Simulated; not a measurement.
# Charge states of Si_C in SiC

Si on a C site (Si_C) in SiC (F4̄3m), in a supercell of 54 atoms. The total energies were computed with r²SCAN. Formation energies are given under Si-rich conditions. The solid line is the lowest formation energy, dotted lines continue each charge state, and the slope is the charge.

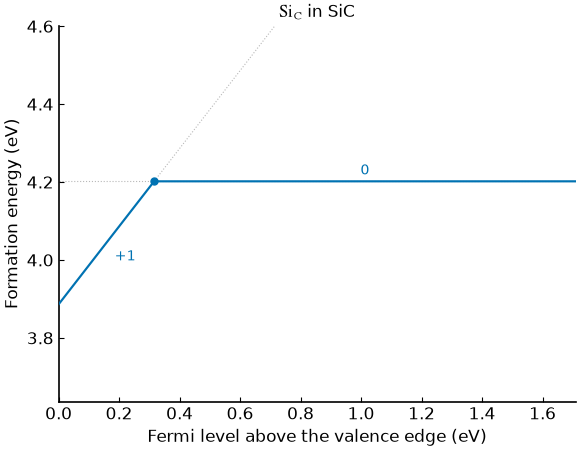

As the Fermi level rises through the gap, the lowest state goes +1 → 0. The transition level is ε(+1/0) = 0.32 eV, counted from the valence edge.

| charge state | formation energy at the valence edge (eV) | at the conduction edge (eV) |
| --- | --- | --- |
| +1 | 3.89 | 5.60 |
| 0 | 4.20 | 4.20 |

Charge states from +2 to −2 were run. In charge states +2, −1 and −2 carriers would sit in a band of the host, so they are left out. Charged states carry corrections for the periodic images and the potential's zero, of up to 0.34 eV. The gap is 1.71 eV in r²SCAN, as a rule still less than the measured one. Each limit is set by that element alone; where another compound of these elements is stable, the true range is narrower.

Wall times in the study that this comes from, which may hold more runs than are used here, all on 4 threads of Arm Neoverse V1, shared host:

| run | level | formula | atoms | charge | k-mesh | cutoff | runs | wall time |
| --- | --- | --- | --- | --- | --- | --- | --- | --- |
| relaxation of atoms | r2SCAN | Si14C13 | 54 | -2 to +2 | 2×2×2 | 500 eV | 3 | 2.1 to 4.3 min each |
| relaxation of atoms | r2SCAN, spin-polarised | Si14C13 | 54 | -2 to +2 | 2×2×2 | 500 eV | 4 | 6.4 to 8 min each |
| relaxation of atoms | r2SCAN | SiC | 2 | 0 | 6×6×6 | 500 eV | 1 | 1.2 s |
| SCF, from a saved state | r2SCAN | Si14C13 | 54 | -2 to +2 | 2×2×2 | 500 eV | 9 | 22 to 40 s each |
| SCF and fields at the nuclei, from a saved state | r2SCAN, spin-polarised | Si14C13 | 54 | -2 to +2 | 2×2×2 | 500 eV | 4 | 50 to 71 s each |
| SCF and bands | r2SCAN | SiC | 2 | 0 | 6×6×6 | 500 eV | 1 | 2 s |
| place-levels (post-processing) | r2SCAN | Si14C13 | 54 | 0 | – | – | 1 | 0.88 s |

Each time is that of one step. Some steps read the files of earlier runs, which need not all be listed here.
